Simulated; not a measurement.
```xyz
9

B     0.0432   -0.2788    0.2788
N     0.0508   -0.3312    1.6882
H    -0.7493   -0.6624    2.2253
H     0.9163   -0.2360    2.2217
F     1.1603   -0.0469   -0.4123
Cl   -1.4705   -0.6214   -0.6056
O    -0.6396    2.4732    0.5952
H    -1.4610    2.1863    0.1543
H    -0.5763    1.8341    1.3332
```

The calculation used RKS PBE/def2-SVP.

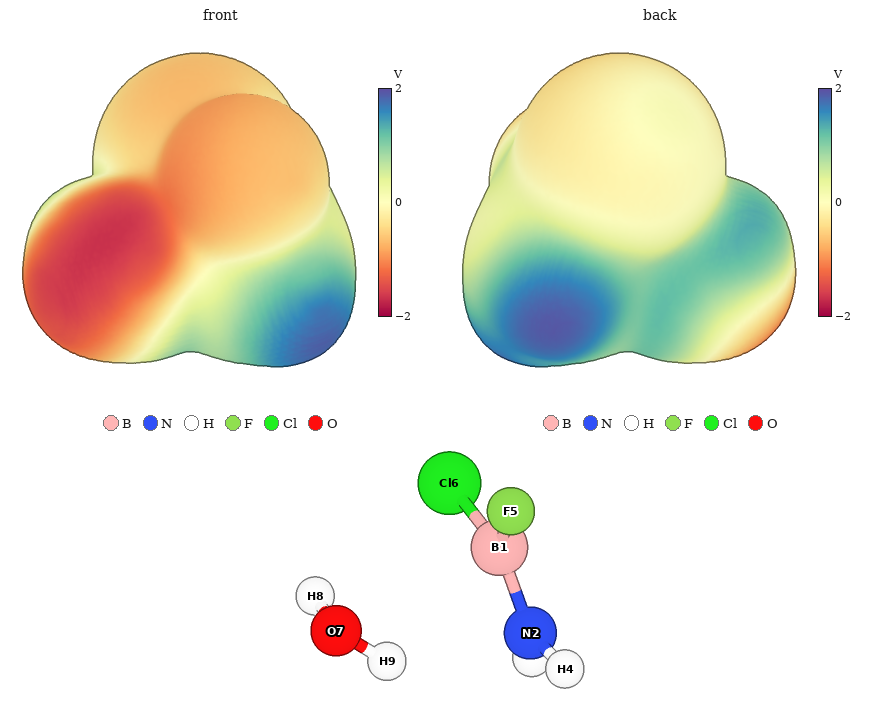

BClFH2N···H2O. The electrostatic potential painted on the density surface at 0.001 e/bohr³, seen from the front and from behind; red is negative and blue positive. The bare structure is drawn below in the same view.

Question: Describe the electrostatic potential map.

Answer: The most negative region (about −1.7 V) lies over O7, the most positive (about +1.9 V) over H3 and H4. O7 is a likely acceptor of a hydrogen bond.

Cost: the PBE/def2-SVP relaxation behind this (9 atoms in its input) needed 84 s (wall time) on 2 threads of Intel Xeon at 2.5 GHz (Skylake/Cascade Lake), with a peak memory of 0.19 GiB. The host was shared, so the time is rough. The program was a development build.
